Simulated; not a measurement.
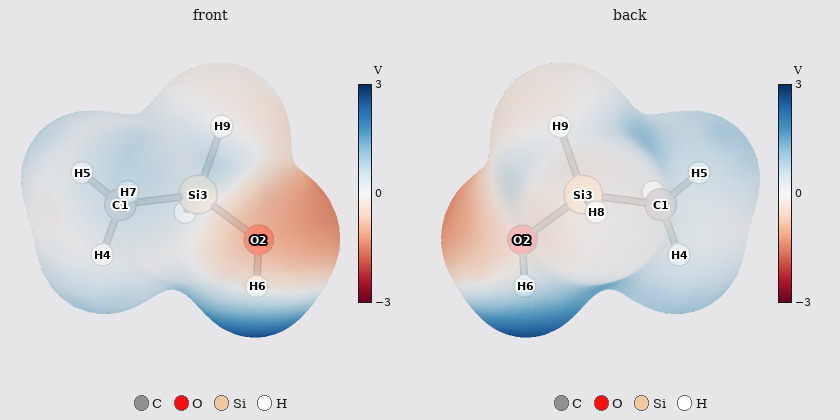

*CH6OSi. The molecular electrostatic potential painted on the density surface at 0.002 e/bohr³, seen from the front and from behind; the colour scale runs from red (negative) to blue (positive).*

Geometry: B3LYP-D4/def2-TZVP.

The calculation used isolated molecule in a Gaussian basis; Kohn-Sham density functional theory, functional PBE0.

Input

```
crystal:
  periodic: [false, false, false]
  atoms:
    - {symbol: C, position_ang: [0.738919, -0.543387, -0.662427]}
    - {symbol: O, position_ang: [-1.328932, 0.899372, 0.836021]}
    - {symbol: Si, position_ang: [-0.749456, -0.607386, 0.465455]}
    - {symbol: H, position_ang: [0.489753, -0.100052, -1.629553]}
    - {symbol: H, position_ang: [1.118616, -1.551710, -0.848548]}
    - {symbol: H, position_ang: [-1.759645, 1.408985, 0.146092]}
    - {symbol: H, position_ang: [1.544021, 0.044573, -0.217038]}
    - {symbol: H, position_ang: [-1.809717, -1.426656, -0.180439]}
    - {symbol: H, position_ang: [-0.389158, -1.208561, 1.767707]}
basis:
  gaussian:
    orbitals: def2-TZVPD
hamiltonian:
  xc: pbe0
output:
  forces: true
  orbitals: {seedname: orbitals}
```

Run with:

```sh
dft run input.yaml --threads 2 --pin off --max-ram 4350MiB --events-out events.jsonl --progress --plain --runs-dir runs
```

**Describe the electrostatic potential map.**

The most negative region (about −1.4 V) lies over O2, the most positive (about +2.6 V) over H6. O2 is a likely acceptor of a hydrogen bond.

**What dipole moment does the calculation give?**

Its dipole moment is 1.64 D.

The run behind this (9 atoms in its input) took 5.7 s (wall time) on 2 threads of Intel Xeon at 2.5 GHz (Skylake/Cascade Lake). The host was shared, and the program was a development build.
